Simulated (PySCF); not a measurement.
C6H9NSi (SMILES N#C[C@H]1C=C(C[SiH3])C1)

```yaml
atoms:
  - { symbol: N, position_ang: [-4.1023, 0.9257, 0.0596] }
  - { symbol: C, position_ang: [-3.1458, 0.3757, 0.3637] }
  - { symbol: C, position_ang: [-1.9312, -0.2983, 0.7190] }
  - { symbol: C, position_ang: [-1.0470, -0.6875, -0.4499] }
  - { symbol: C, position_ang: [-0.0488, 0.1238, -0.0942] }
  - { symbol: C, position_ang: [1.3008, 0.4225, -0.5999] }
  - { symbol: Si, position_ang: [2.6407, -0.5195, 0.3942] }
  - { symbol: C, position_ang: [-0.7584, 0.6437, 1.1324] }
  - { symbol: H, position_ang: [-2.1493, -1.0988, 1.4317] }
  - { symbol: H, position_ang: [-1.2257, -1.3678, -1.2609] }
  - { symbol: H, position_ang: [1.3678, 0.1433, -1.6521] }
  - { symbol: H, position_ang: [1.4903, 1.4943, -0.5236] }
  - { symbol: H, position_ang: [3.9473, -0.1835, -0.1697] }
  - { symbol: H, position_ang: [2.5774, -0.1022, 1.7959] }
  - { symbol: H, position_ang: [2.3796, -1.9545, 0.2906] }
  - { symbol: H, position_ang: [-0.2978, 0.3900, 2.0858] }
  - { symbol: H, position_ang: [-1.0045, 1.7050, 1.1172] }
```

Geometry: GFN2-xTB.

Method: PBE0/def2-SVPD, SCF density, gas phase (PySCF).

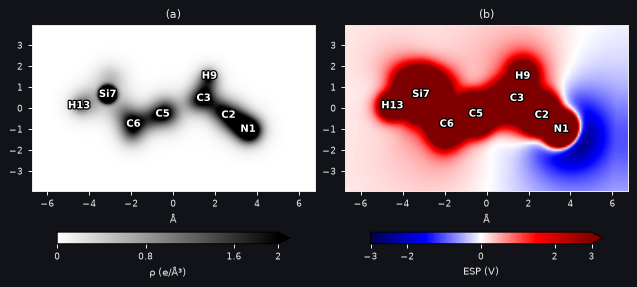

Figure 1. (a) electron density; (b) electrostatic potential on the plane of atoms C2, C3 and H9.

**Interpret the plot.**

The plane passes through N, C, Si and H nuclei. C–N (1.14 Å): ρ at the midpoint is about 3.6 e/Å³. C–Si (1.92 Å): the density is about 0.89 e/Å³ at the midpoint. C–H (1.09 Å): ρ at the midpoint is about 2 e/Å³. C–C (1.43 Å): ρ at the midpoint is about 1.9 e/Å³. Si–H (1.46 Å): the density is about 0.8 e/Å³ at the midpoint. In this plane, outside the dense part of the molecule, the potential is most negative (−2.4 V) near N1.

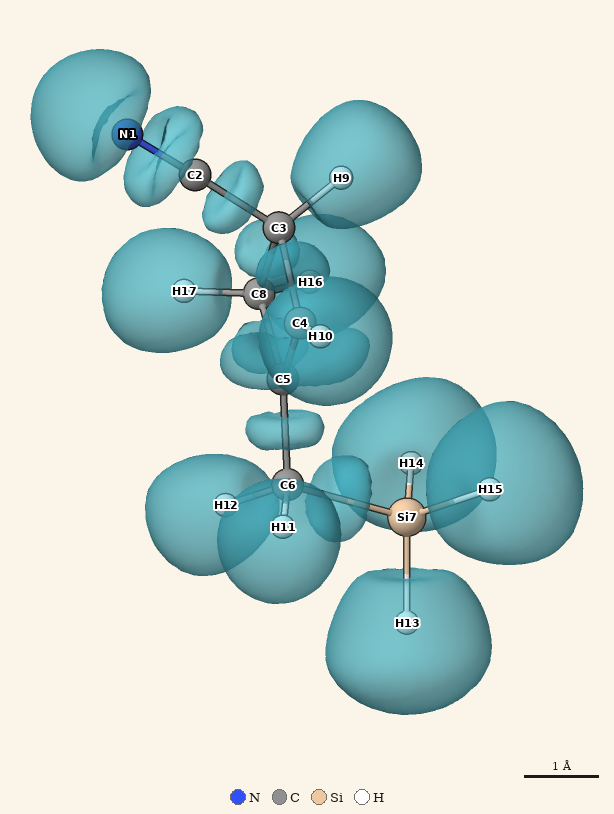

Figure 2. Isosurface of the ELF at 0.8 (cyan), seen at an oblique angle. Core shells and regions of very low density are left out.

**Where are the electrons localised?**

The surface consists of six regions between bonded C–C atoms (shared pairs), one region between bonded C–N atoms (shared pairs), one region between bonded C–Si atoms (shared pairs), nine regions around hydrogen nuclei and one lobe on N, pointing away from the bonds (lone pairs). Profiles from the grid: C–N (1.14 Å): the ELF peaks at about 0.85 between the atoms; a multiple bond. C–C (1.33 Å): the ELF peaks at about 0.90 between the atoms (a short, multiple covalent bond).

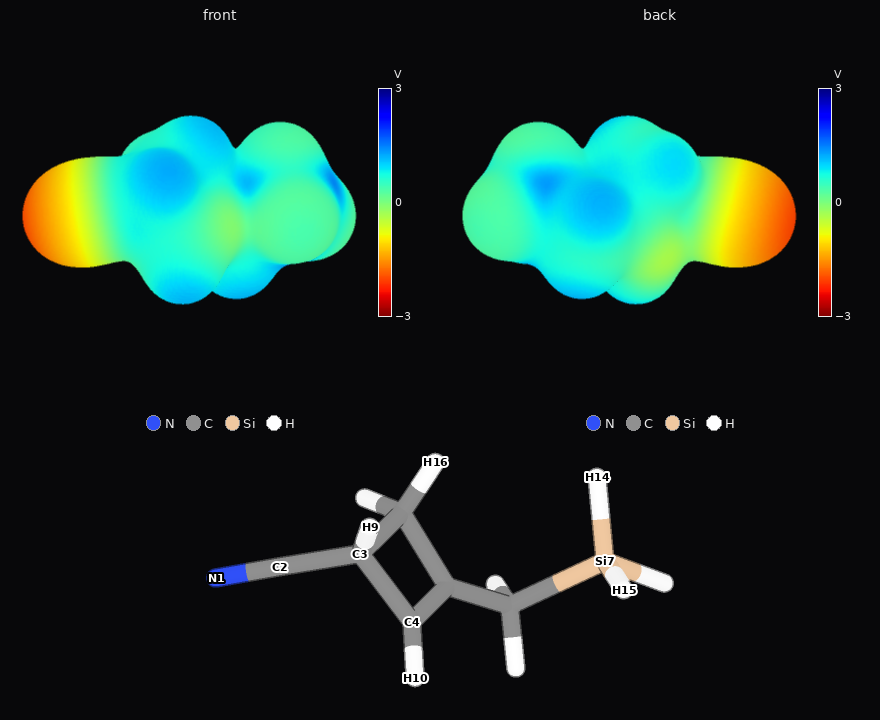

Figure 3. The molecular electrostatic potential painted on the density surface at 0.002 e/bohr³, seen from the front and from behind; the colour scale runs from red (negative) to blue (positive). The bare structure is drawn below in the same view.

**Which sites attract a positive test charge, and which a negative one?**

A positive charge is drawn to the negative regions and a negative charge to the positive ones. The most negative region (about −2.0 V, or −46 kcal/mol for a unit charge) lies over N1, the most positive (about +1.3 V, or +30 kcal/mol for a unit charge) over Si7. N1 is a likely acceptor of a hydrogen bond.

**What dipole moment does the calculation give?**

Its dipole moment is 4.57 D.

Timing: the TDDFT PBE0/def2-SVPD run behind this (17 atoms in its input) took 1.8 min on one thread of Arm Neoverse N1, with a peak memory of 0.95 GiB. The host was shared, so the time is rough.
